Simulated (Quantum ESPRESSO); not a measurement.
# Core-hole calculation of the N K edge in Ca3GeN (Pm-3m)

What does one-electron theory with a core hole give for the N K edge of Ca3GeN (Pm-3m)?

Main program and level: Quantum ESPRESSO 7.5; X-ray absorption near-edge structure, plane-wave PAW LDA, one-electron final states by a Lanczos continued fraction.

**1. The starting structure**

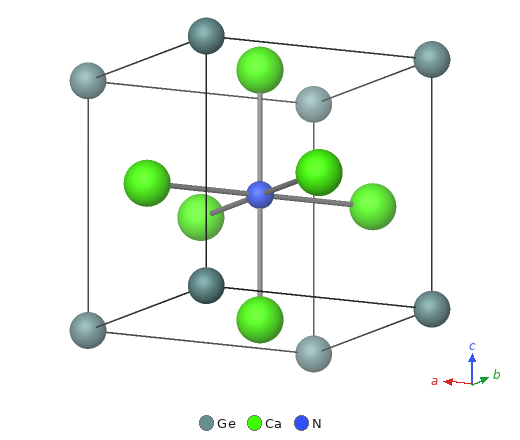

Start, viewed from a free direction; germanium teal, calcium green, nitrogen blue. Some periodic images of atoms are drawn too.

**2. The field without a hole**

The ground state comes first: it tells whether the system has a gap, which decides how the excited electron is treated.

Contents of scf.in:

```
&control
   calculation='scf', prefix='x', pseudo_dir='../pp', outdir='tmp', tprnfor=.true.
/
&system
   ibrav=0, nat=5, ntyp=3, nbnd=24
   ecutwfc=46, ecutrho=370
   occupations='smearing', smearing='mv', degauss=0.015
/
&electrons
   conv_thr=5.0e-08, electron_maxstep=120
   mixing_beta=0.5
/
ATOMIC_SPECIES
Ge 1.0 Ge.lda-n-kjpaw.UPF
Ca 1.0 Ca.lda-spn-kjpaw.UPF
N3 1.0 N.lda-n-kjpaw.UPF
CELL_PARAMETERS angstrom
  4.75730000 0.00000000 0.00000000
  0.00000000 4.75730000 0.00000000
  0.00000000 0.00000000 4.75730000
ATOMIC_POSITIONS crystal
Ge   0.00000000 0.00000000 0.00000000
Ca   0.50000000 0.50000000 0.00000000
Ca   0.50000000 0.00000000 0.50000000
Ca   0.00000000 0.50000000 0.50000000
N3   0.50000000 0.50000000 0.50000000
K_POINTS automatic
6 6 6 0 0 0
```

Contents of Ge.lda-n-kjpaw.ld1.in:

```
&input
   title='Ge', zed=32., rel=1, iswitch=3, dft='PZ',
   config='[Ar] 4s2 4p2 3d10 4d-1'
/
&inputp
   file_pseudopw='Ge.lda-n-kjpaw.UPF', author='',
   lpaw=.true.,
   pseudotype=3,
   lloc=2,
   which_augfun='PSQ',
   rmatch_augfun_nc=.true.,
   nlcc=.true.,
   new_core_ps=.true.,
   rcore=1.8,
   tm=.true.,
   lgipaw_reconstruction=.true., use_paw_as_gipaw=.true.
/
5
4S  1  0  2.00  0.00  1.50  1.70  0.0
4S  1  0  0.00  0.30  1.50  1.70  0.0
4P  2  1  2.00  0.00  1.50  2.00  0.0
4P  2  1  0.00  0.30  1.50  2.00  0.0
4D  3  2 -2.00  0.50  2.20  2.20  0.0
```

Contents of Ca.lda-spn-kjpaw.ld1.in:

```
&input
   title='Ca', zed=20., rel=1, iswitch=3, dft='PZ',
   config='[Ar] 4s2 4p0 3d-1'
/
&inputp
   file_pseudopw='Ca.lda-spn-kjpaw.UPF', author='',
   lpaw=.true.,
   pseudotype=3,
   lloc=-1,
   rcloc=1.5,
   which_augfun='PSQ',
   rmatch_augfun_nc=.true.,
   nlcc=.true.,
   new_core_ps=.true.,
   rcore=1.0,
   tm=.true.,
   lgipaw_reconstruction=.true., use_paw_as_gipaw=.true.
/
6
3S  1  0  2.00  0.00  1.20  1.30  0.0
4S  2  0  2.00  0.00  1.20  1.30  0.0
3P  2  1  6.00  0.00  1.40  1.60  0.0
4P  3  1  0.00  0.00  1.40  1.60  0.0
3D  3  2  0.00  0.05  1.20  1.70  0.0
3D  3  2  0.00  1.00  1.20  1.70  0.0
```

Contents of N.lda-n-kjpaw.ld1.in:

```
&input
   title='N', zed=7., rel=1, iswitch=3, dft='PZ',
   config='[He] 2s2 2p3'
/
&inputp
   file_pseudopw='N.lda-n-kjpaw.UPF', author='',
   lpaw=.true.,
   pseudotype=3,
   lloc=-1,
   rcloc=1.2,
   which_augfun='PSQ',
   rmatch_augfun_nc=.true.,
   nlcc=.true.,
   new_core_ps=.true.,
   rcore=0.7,
   tm=.true.,
   lgipaw_reconstruction=.true., use_paw_as_gipaw=.true.
/
4
2S  1  0  2.00  0.00  1.00  1.30  0.0
2S  1  0  0.00  2.00  1.00  1.30  0.0
2P  2  1  3.00  0.00  0.90  1.35  0.0
2P  2  1  0.00  0.05  0.90  1.35  0.0
```

The run is started by

```console
$ OMP_NUM_THREADS=1 mpirun --oversubscribe --bind-to none -np 4 pw.x -nk 4 -in scf.in > scf.out
```

The program printed:

```text
     [... banner and references ...]
using ibrav=0 with symmetry is DISCOURAGED, use correct ibrav instead

     G-vector sticks info
     --------------------

     Using Slab Decomposition

     bravais-lattice index     =            0
     lattice parameter (alat)  =       8.9900  a.u.
     unit-cell volume          =     726.5713 (a.u.)^3
     number of atoms/cell      =            5
     number of atomic types    =            3
     number of electrons       =        39.00
     number of Kohn-Sham states=           24
     kinetic-energy cutoff     =      46.0000  Ry
     charge density cutoff     =     370.0000  Ry
     scf convergence threshold =      5.0E-08
     mixing beta               =       0.5000
     number of iterations used =            8  plain     mixing
     Exchange-correlation= SLA  PZ   NOGX NOGC
                           (   1   1   0   0   0   0   0)

     celldm(1)=   8.989994  celldm(2)=   0.000000  celldm(3)=   0.000000
     celldm(4)=   0.000000  celldm(5)=   0.000000  celldm(6)=   0.000000

     crystal axes: (cart. coord. in units of alat)
               a(1) = (   1.000000   0.000000   0.000000 )
               a(2) = (   0.000000   1.000000   0.000000 )
               a(3) = (   0.000000   0.000000   1.000000 )

     reciprocal axes: (cart. coord. in units 2 pi/alat)
               b(1) = (  1.000000  0.000000  0.000000 )
               b(2) = (  0.000000  1.000000  0.000000 )
               b(3) = (  0.000000  0.000000  1.000000 )

     PseudoPot. #1 for Ge:     Pseudo is Projector augmented-wave + core cor, Zval =  4.0

     PseudoPot. #2 for Ca:     Pseudo is Projector augmented-wave + core cor, Zval = 10.0

     ../pp/N.lda-n-kjpaw.UPF
     Pseudo is Projector augmented-wave + core cor, Zval =  5.0
     Shape of augmentation charge: PSQ
     Using radial grid of 1085 points,  4 beta functions with:
                l(1) =   0
                l(2) =   0
                l(3) =   1
                l(4) =   1
     Q(r) pseudized with 0 coefficients

     atomic species   valence    mass     pseudopotential
     Ge                4.00     1.00000     Ge( 1.00)
     Ca               10.00     1.00000     Ca( 1.00)
     N3                5.00     1.00000     N ( 1.00)

     48 Sym. Ops., with inversion, found

   Cartesian axes

     site n.     atom                  positions (alat units)
         1        Ge     tau(   1) = (   0.0000000   0.0000000   0.0000000  )
         2        Ca     tau(   2) = (   0.5000000   0.5000000   0.0000000  )
         3        Ca     tau(   3) = (   0.5000000   0.0000000   0.5000000  )
         4        Ca     tau(   4) = (   0.0000000   0.5000000   0.5000000  )
         5        N3     tau(   5) = (   0.5000000   0.5000000   0.5000000  )

     number of k points=    20  Marzari-Vanderbilt smearing, width (Ry)=  0.0150
                       cart. coord. in units 2pi/alat
        k(    1) = (   0.0000000   0.0000000   0.0000000), wk =   0.0092593
        k(    2) = (   0.0000000   0.0000000   0.1666667), wk =   0.0555556
        k(    3) = (   0.0000000   0.0000000   0.3333333), wk =   0.0555556
        k(    4) = (   0.0000000   0.0000000  -0.5000000), wk =   0.0277778
        k(    5) = (   0.0000000   0.1666667   0.1666667), wk =   0.1111111
[...]
k(   18) = (   0.3333333   0.3333333  -0.5000000), wk =   0.1111111
        k(   19) = (   0.3333333  -0.5000000  -0.5000000), wk =   0.0555556
        k(   20) = (  -0.5000000  -0.5000000  -0.5000000), wk =   0.0092593

     Dense  grid:    87391 G-vectors     FFT dimensions: (  60,  60,  60)

     Smooth grid:    30647 G-vectors     FFT dimensions: (  40,  40,  40)

     Initial potential from superposition of free atoms

     starting charge      38.9868, renormalised to      39.0000
     Starting wfcs are   32 randomized atomic wfcs
     Checking if some PAW data can be deallocated...

[...]
total energy              =    -576.48394676 Ry
     estimated scf accuracy    <       0.02031972 Ry

[...]
c_bands:  1 eigenvalues not converged
[...]
total energy              =    -576.47836482 Ry
[...]
iteration # 18     ecut=    46.00 Ry     beta= 0.50
     Davidson diagonalization with overlap
     ethr =  6.03E-10,  avg # of iterations =  1.0

     total energy              =    -576.47836478 Ry
     estimated scf accuracy    <       0.00000021 Ry

     iteration # 19     ecut=    46.00 Ry     beta= 0.50
     Davidson diagonalization with overlap
     ethr =  5.39E-10,  avg # of iterations =  1.8

     total energy              =    -576.47836478 Ry
     estimated scf accuracy    <       0.00000006 Ry

     iteration # 20     ecut=    46.00 Ry     beta= 0.50
     Davidson diagonalization with overlap
     ethr =  1.45E-10,  avg # of iterations =  4.8

     End of self-consistent calculation

          k = 0.0000 0.0000 0.0000 (  3887 PWs)   bands (ev):

   -32.4256 -32.3174 -32.3174 -13.9248 -13.9248 -13.9248 -13.6963 -13.6963
   -13.6963 -13.4261 -13.4261 -13.4261  -4.9772  -0.5303   6.2155   6.2155
     6.2155   8.0081   8.0081   8.0188   8.0188   8.0188   8.9692   9.3276

          k = 0.0000 0.0000 0.1667 (  3831 PWs)   bands (ev):

   -32.4191 -32.3237 -32.3173 -13.9074 -13.9074 -13.9057 -13.7020 -13.7020
   -13.6988 -13.4689 -13.4379 -13.4379  -4.8732  -0.4435   5.7647   6.1920
[...]
k = 0.0000 0.0000 0.3333 (  3824 PWs)   bands (ev):

[...]
k = 0.0000 0.0000-0.5000 (  3804 PWs)   bands (ev):

[...]
k = 0.0000 0.1667 0.1667 (  3838 PWs)   bands (ev):

[...]
k = 0.0000 0.1667 0.3333 (  3834 PWs)   bands (ev):

[...]
k = 0.0000 0.1667-0.5000 (  3824 PWs)   bands (ev):

[...]
k = 0.0000 0.3333 0.3333 (  3820 PWs)   bands (ev):

[...]
k = 0.0000 0.3333-0.5000 (  3818 PWs)   bands (ev):

[...]
k = 0.0000-0.5000-0.5000 (  3836 PWs)   bands (ev):

[...]
k = 0.1667 0.1667 0.1667 (  3845 PWs)   bands (ev):

[...]
k = 0.1667 0.1667 0.3333 (  3835 PWs)   bands (ev):

[...]
k = 0.1667 0.1667-0.5000 (  3810 PWs)   bands (ev):

[...]
k = 0.1667 0.3333 0.3333 (  3824 PWs)   bands (ev):

[...]
k = 0.1667 0.3333-0.5000 (  3834 PWs)   bands (ev):

[...]
k = 0.1667-0.5000-0.5000 (  3844 PWs)   bands (ev):

[...]
k = 0.3333 0.3333 0.3333 (  3830 PWs)   bands (ev):

[...]
k = 0.3333 0.3333-0.5000 (  3834 PWs)   bands (ev):

[...]
k = 0.3333-0.5000-0.5000 (  3808 PWs)   bands (ev):

[...]
k =-0.5000-0.5000-0.5000 (  3840 PWs)   bands (ev):

   -32.3522 -32.3522 -32.3522 -14.1907 -13.9382 -13.9382 -13.9382 -13.5548
   -13.5548 -13.5548 -13.3369 -13.3369  -3.7412   0.0648   4.4515   4.4515
     4.4515   6.2559   6.2559   6.2559   9.6484   9.6484   9.6484  10.9399

     the Fermi energy is     6.8751 ev

!    total energy              =    -576.47836480 Ry
     total all-electron energy =     -8373.883316 Ry
     estimated scf accuracy    <          8.8E-10 Ry
     smearing contrib. (-TS)   =       0.00058736 Ry
     internal energy E=F+TS    =    -576.47895216 Ry

     The total energy is F=E-TS. E is the sum of the following terms:
     one-electron contribution =     -98.07891361 Ry
     hartree contribution      =      63.33328519 Ry
     xc contribution           =     -48.40827946 Ry
     ewald contribution        =    -168.82031753 Ry
     one-center paw contrib.   =    -324.50472676 Ry

     convergence has been achieved in  20 iterations

     Forces acting on atoms (cartesian axes, Ry/au):

     atom    1 type  1   force =     0.00000000    0.00000000    0.00000000
     atom    2 type  2   force =     0.00000000    0.00000000    0.00000000
     atom    3 type  2   force =     0.00000000    0.00000000    0.00000000
     atom    4 type  2   force =     0.00000000    0.00000000    0.00000000
     atom    5 type  3   force =     0.00000000    0.00000000    0.00000000

     Total force =     0.000000     Total SCF correction =     0.000000

     XML data file, charge density, pseudopotentials, collected wavefunctions

=------------------------------------------------------------------------------=
   JOB DONE.
=------------------------------------------------------------------------------=
```

The job ended after 9.4 s (4 MPI ranks of AMD EPYC 9R45, shared host; peak memory 0.18 GiB; 37 s of CPU time).

Absorbing atoms carry a label of their own (element plus a letter or digit), as the spectrum program needs them as separate species.

The mesh shows no gap, so the system is treated as a metal and the core electron is put at the Fermi level (neutral cell).

**3. Spectrum without a core hole, N atom 5**

Without a hole the spectrum is the empty density of states of the right symmetry on the absorber, weighted by matrix elements. It needs only the small cell and serves as the baseline.

The absorber has 6 Ca at 2.38 Å (octahedral, site symmetry m-3m).

Contents of xspectra.in:

```
&input_xspectra
   calculation='xanes_dipole', edge='K'
   prefix='x', outdir='tmp', xiabs=3, xe0=6.8751
   xonly_plot=.false., x_save_file='xanes.sav'
   xniter=3000, xcheck_conv=20, xerror=0.005
   xcoordcrys=.false., xepsilon(1)=1, xepsilon(2)=0, xepsilon(3)=0
/
&plot
   xnepoint=413, xemin=-10, xemax=45, terminator=.true., cut_occ_states=.true.
   xgamma=0.4
/
&pseudos
   filecore='../N.wfc'
/
&cut_occ
   cut_desmooth=0.1, cut_stepl=0.05, cut_stepu=0.05, cut_ierror=1e-5
/
6 6 6 0 0 0
```

The run is started by

```console
$ OMP_NUM_THREADS=1 mpirun --oversubscribe --bind-to none -np 4 xspectra.x -nk 4 -in xspectra.in > xspectra.out
```

The program printed:

```text
     [... banner and references ...]
Reading input_file

     calculation: xanes_dipole

     xepsilon  [cartesian coordinates]:   1.000000   0.000000   0.000000

     xonly_plot: FALSE
        => complete calculation: Lanczos + spectrum plot

     filecore (core-wavefunction file): ../N.wfc

     main plot parameters:
        cut_occ_states: TRUE
        gamma_mode:  constant
        -> using xgamma [eV]:  0.40
        xemin [eV]: -10.00
        xemax [eV]:  45.00
        xnepoint:  413
        xe0 [eV]:   6.875100 (energy zero read in input file)

[...]
Results of STEP 1 successfully written in x_save_file
     x_save_file name:
     ->  xanes.sav
     x_save_file version:  2

     ... End STEP 1 ...

     ... Begin STEP 2 ...

     The spectrum is calculated using the following parameters:
        xe0 [eV]:    6.8751
        the occupied states are elimintate from the spectrum
        xemin [eV]: -10.00
        xemax [eV]:  45.00
        xnepoint:  413
        constant broadening parameter [eV]:    0.400
        Core level energy [eV]:  -409.9
         (from electron binding energy of neutral atoms in X-ray data booklet)

     Cross-section successfully written in xanes.dat

     ... End STEP 2 ...

                                END JOB XSpectra
```

Wall time 17 s (4 MPI ranks); peak memory 0.15 GiB; 66 s of CPU time.

The N K spectrum, N atom 5, no core hole (energy from the energy zero of the input (xe0, at the border of filled and empty states); intensity scaled to a mean of 1 over the first 20 eV; the points at xe0, where the cut of filled states can leave a spike, are interpolated):

```tsv
E (eV)	intensity
-2.0	0.04
-0.5	0.16
1.0	0.24
2.5	0.52
4.0	1.09
5.5	1.41
7.0	1.52
8.5	1.74
10.0	2.28
11.5	0.82
13.0	0.65
14.5	0.70
16.0	0.85
17.5	0.97
19.0	0.58
20.5	0.73
22.0	0.67
23.5	1.01
25.0	0.67
26.5	1.09
28.0	0.77
29.5	0.89
31.0	0.70
```

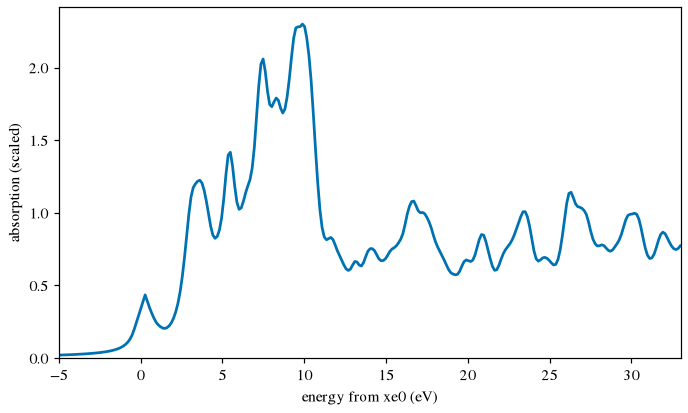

The N K edge, N atom 5, no core hole: main maxima at 7.5, 8.3 and 9.9 eV.

Main maxima below 24 eV (height): 0.3 eV (0.43), 3.6 eV (1.22), 5.5 eV (1.42), 7.5 eV (2.06), 8.3 eV (1.79), 9.9 eV (2.30) and 16.7 eV (1.08). A K edge sees empty p states on the absorber.

**4. Another broadening**

The final state's lifetime shortens with energy, so measured features broaden above the edge; the saved Lanczos coefficients are redrawn with a width that grows.

Contents of xspectra_plot.in:

```
&input_xspectra
   calculation='xanes_dipole', edge='K'
   prefix='x', outdir='tmp', xiabs=3, xe0=6.8751
   xonly_plot=.true., x_save_file='xanes.sav'
   xniter=3000, xcheck_conv=20, xerror=0.005
   xcoordcrys=.false., xepsilon(1)=1, xepsilon(2)=0, xepsilon(3)=0
/
&plot
   xnepoint=413, xemin=-10, xemax=45, terminator=.true., cut_occ_states=.true.
   gamma_mode='variable', gamma_energy(1)=4, gamma_energy(2)=25, gamma_value(1)=0.3, gamma_value(2)=2.5
/
&pseudos
   filecore='../N.wfc'
/
&cut_occ
   cut_desmooth=0.1, cut_stepl=0.05, cut_stepu=0.05, cut_ierror=1e-5
/
6 6 6 0 0 0
```

The run is started by

```console
$ OMP_NUM_THREADS=1 xspectra.x -in xspectra_plot.in > xspectra_plot.out
```

The program printed:

```text
     [... banner and references ...]
Reading input_file
     -------------------------------------------------------------------------

     calculation: xanes_dipole

     xonly_plot: TRUE
        => only the spectrum plot

     main plot parameters:
        cut_occ_states: TRUE
        gamma_mode:  variable
        -> first, constant up to point ( 4.00, 0.30) [eV]
        -> then, linear up to point (25.00, 2.50) [eV]
        -> finally, constant up to xemax
        xemin [eV]: -10.00
        xemax [eV]:  45.00
        xnepoint:  413
[...]
xemin [eV]: -10.00
        xemax [eV]:  45.00
        xnepoint:  413
        energy-dependent broadening parameter:
         -> first, constant up to point ( 4.00, 0.30) [eV]
         -> then, linear up to point (25.00, 2.50) [eV]
         -> finally, constant up to xemax
        Core level energy [eV]:  -409.9
         (from electron binding energy of neutral atoms in X-ray data booklet)

     Cross-section successfully written in xanes.dat

     -------------------------------------------------------------------------
                                END JOB XSpectra
     -------------------------------------------------------------------------
[key lines of the parts left out:]
Fermi level [eV]:   7.0898
```

It took 2 s on 1 MPI rank; peak memory 0.05 GiB.

With a Lorentzian half width 0.3 eV up to 4 eV, rising linearly to 2.5 eV at 25 eV, the maxima are 0.1 eV (0.54), 3.6 eV (1.32), 5.5 eV (1.37), 7.5 eV (1.78), 9.5 eV (1.88) and 16.7 eV (0.86).

**5. Reference energy of the supercell**

The photon energy needs a difference of total energies, so the cell and mesh of the coming hole run are first run without a hole.

Contents of scf.in:

```
&control
   calculation='scf', prefix='x', pseudo_dir='../pp', outdir='tmp', tprnfor=.true.
/
&system
   ibrav=0, nat=10, ntyp=3, nbnd=48
   ecutwfc=46, ecutrho=370
   occupations='smearing', smearing='mv', degauss=0.015
/
&electrons
   conv_thr=1.0e-07, electron_maxstep=120
   mixing_beta=0.5
/
ATOMIC_SPECIES
Ge 1.0 Ge.lda-n-kjpaw.UPF
Ca 1.0 Ca.lda-spn-kjpaw.UPF
N 1.0 N.lda-n-kjpaw.UPF
CELL_PARAMETERS angstrom
  4.75730000 0.00000000 4.75730000
  0.00000000 4.75730000 4.75730000
  0.00000000 -4.75730000 4.75730000
ATOMIC_POSITIONS crystal
Ge   0.00000000 0.00000000 0.00000000
Ge   0.00000000 0.50000000 0.50000000
Ca   0.50000000 0.00000000 0.50000000
Ca   0.50000000 0.50000000 0.00000000
Ca   0.50000000 0.00000000 0.00000000
Ca   0.50000000 0.50000000 0.50000000
Ca   0.00000000 0.50000000 0.00000000
Ca   0.00000000 0.00000000 0.50000000
N    0.50000000 0.25000000 0.75000000
N    0.50000000 0.75000000 0.25000000
K_POINTS automatic
5 5 5 0 0 0
```

The run is started by

```console
$ OMP_NUM_THREADS=1 mpirun --oversubscribe --bind-to none -np 4 pw.x -nk 4 -in scf.in > scf.out
```

The program printed:

```text
     [... banner and references ...]
[banner, memory and clock lines left out]
Found identity + (  0.0000 -0.5000 -0.5000) symmetry
     This is a supercell, fractional translations are disabled
     using ibrav=0 with symmetry is DISCOURAGED, use correct ibrav instead

     G-vector sticks info

     bravais-lattice index     =            0
     lattice parameter (alat)  =      12.7138  a.u.
     unit-cell volume          =    1453.1425 (a.u.)^3
[...]
atom    1 type  1   force =     0.00000000    0.00000000    0.00000000
     atom    2 type  1   force =    -0.00000000    0.00000000   -0.00000000
     atom    3 type  2   force =     0.00000000    0.00000000   -0.00000000
[...]
atom    9 type  3   force =    -0.00000000   -0.00000000    0.00000000
     atom   10 type  3   force =     0.00000000    0.00000000   -0.00000000

     Total force =     0.000000     Total SCF correction =     0.000000

     XML data file, charge density, pseudopotentials, collected wavefunctions
[key lines of the parts left out:]
!    total energy              =   -1152.95639810 Ry
the Fermi energy is     6.8986 ev
convergence has been achieved in  35 iterations
```

Wall time 41 s (4 MPI ranks); peak memory 0.33 GiB.

Reference energy: -227864.969 eV with the cores included.

[end of part 1 of 3]

[Banner, clock and machine lines of the logs are left out without a mark of their own.]

[Logs are printed without paths, hosts, clocks, repeated set-up lines and the standing remarks that a program may print on its own settings, such as how far it seeks lower states.]

[Hosts, paths, dates, database ids (printed as entryN), source tags and the programs' standing remarks are cut or masked in the printed files.]

[Lists of maxima count a maximum above −3 eV only where it reaches 4 % of the highest in the window and stands out from its surroundings by 2 % of it (1.5 % where it reaches 55 %); shoulders and weaker maxima are passed over, and of the rest the first, up to two pre-edge ones and the few strongest are named.]
